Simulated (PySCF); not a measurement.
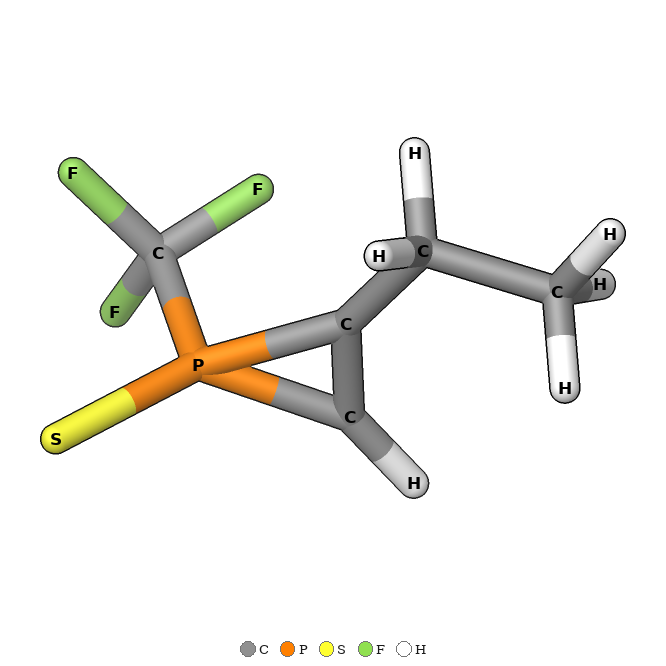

The geometry was computed by an optimisation with PBE0-D3(BJ)/def2-SVP. No frequency run is at hand to confirm it as a minimum. Properties computed with PBE0/pcSseg-1 in dichloromethane (IEF-PCM) (PySCF 2.14.0).

Computed properties:

The species is C5H6F3PS (`CCC1=C[P@]1(=S)C(F)(F)F`).
- dipole moment: 6.64 D
- HOMO energy (Kohn–Sham orbital): −7.07 eV
- LUMO energy (Kohn–Sham orbital): −0.85 eV
- HOMO–LUMO gap: 6.21 eV

The PBE0/pcSseg-1 NMR shielding run behind this (16 atoms in its input) took 40 s of wall time on one thread of Arm Neoverse V2, with a peak memory of 1.1 GiB. The host was shared, so the time is rough.
